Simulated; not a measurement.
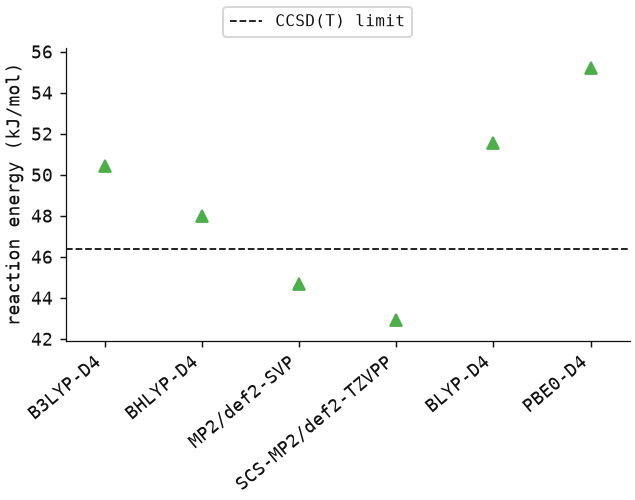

Electronic reaction energy of CH₇GeNS (NC[S][GeH3]) + GeNH₄F ([NH2][GeH2][F]) → Ge₂NH₆F ([F][GeH2][NH][GeH3]) + CH₅NS (NCS) (SMILES in brackets) at several levels (functionals in def2-TZVPP unless a basis is named), isolated molecules at PBE0-D4 triple-zeta geometries, minima by their frequencies, no zero-point or thermal terms. The line is frozen-core CCSD(T) at the basis limit (MP2 extrapolated from triple and quadruple zeta, plus CCSD(T) less MP2 in a smaller set). The distance of MP2/def2-SVP and SCS-MP2/def2-TZVPP to the limit includes basis error.

Q: Which level comes closest to the line (CCSD(T) limit), and which misses most?

A: Closest BHLYP-D4 (48.0 kJ/mol), against 46.4 kJ/mol; farthest PBE0-D4 (55.2 kJ/mol).

Q: Give the values.

A:
```csv
level,kJ/mol,less CCSD(T) limit
B3LYP-D4,50.4,4.1
BHLYP-D4,48.0,1.6
MP2/def2-SVP,44.7,−1.7
SCS-MP2/def2-TZVPP,42.9,−3.5
BLYP-D4,51.5,5.2
PBE0-D4,55.2,8.8
CCSD(T) limit,46.4,0.0
```

Caveats: no scalar relativity up to krypton; outer-core shells are correlated without core-valence functions, which makes the correlated values less sure; one conformer of each flexible molecule.
